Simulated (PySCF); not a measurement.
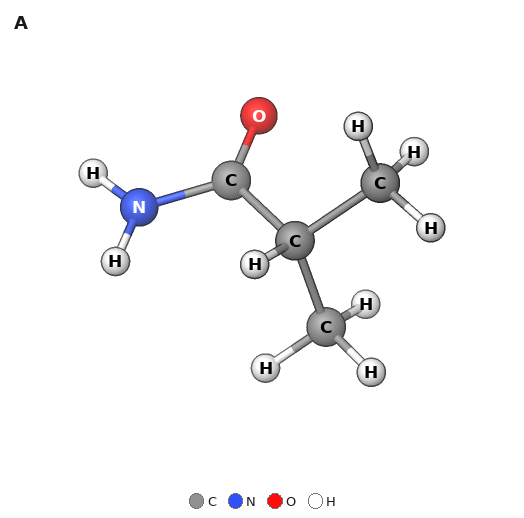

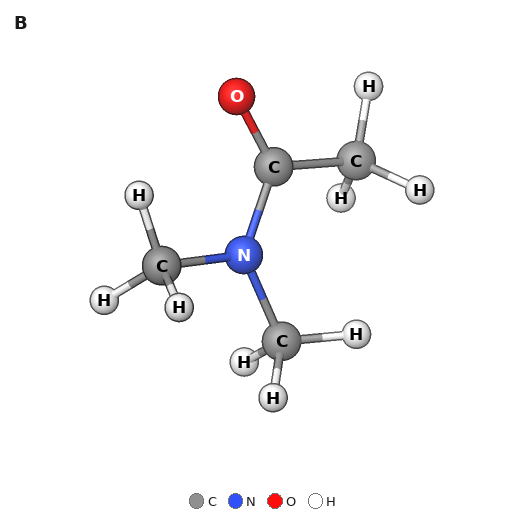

2 stationary structures of one formula. Geometries: GFN2-xTB. Electronic energies: PBE0/pcSseg-1 (PySCF 2.14.0), without zero-point energy. No frequency run is at hand to confirm each as a minimum. Each is one conformer, not always the lowest.

Which is lowest in energy, and by how much?

A is lowest; B lies 43.4 kJ/mol above it. A is `CC(C)C(N)=O`, B is `CC(=O)N(C)C`.

Cost: two timed runs behind this (PBE0/pcSseg-1 NMR shielding; inputs of 15 atoms) took 15 s of wall time each, on one thread of Intel Xeon at 2.3 GHz (where recorded). Some hosts were shared with other jobs.
